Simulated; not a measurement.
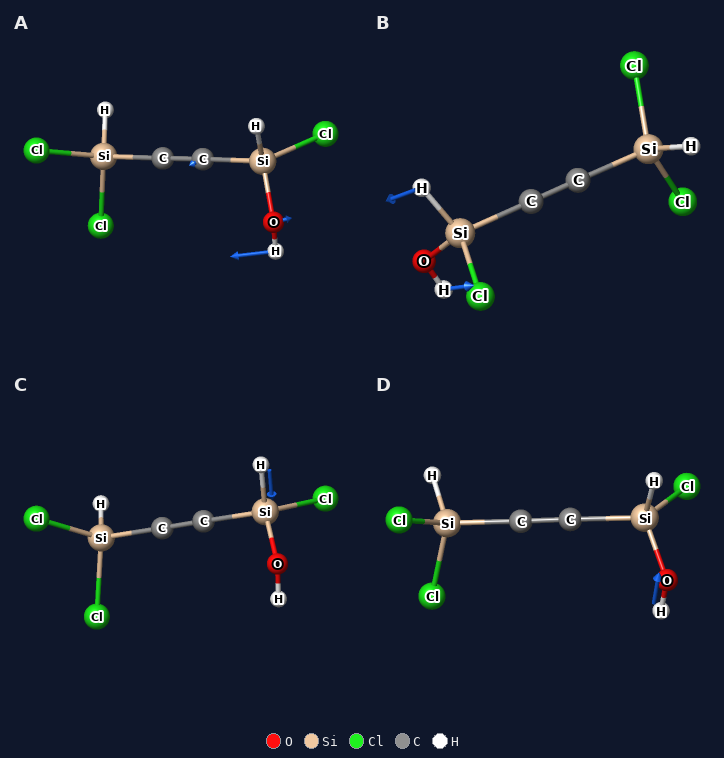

4 normal modes of one molecule or complex, as arrows. Harmonic vibrations computed with RKS PBE0-D4/def2-TZVP at a stationary point of the same level.

> Match the panels to the wavenumbers 272 cm⁻¹, 869 cm⁻¹, 2307 cm⁻¹, 3916 cm⁻¹.

A: 272 cm⁻¹
B: 869 cm⁻¹, angle bending
C: 2307 cm⁻¹, Si–H stretching
D: 3916 cm⁻¹, O–H stretching

Timing: the PBE0-D4/def2-TZVP vibrational analysis behind this (11 atoms in its input) needed 98 s on one NVIDIA H100 GPU, with 3 threads (processor not recorded). The GPU was shared, so the time is rough. The program was a development build.
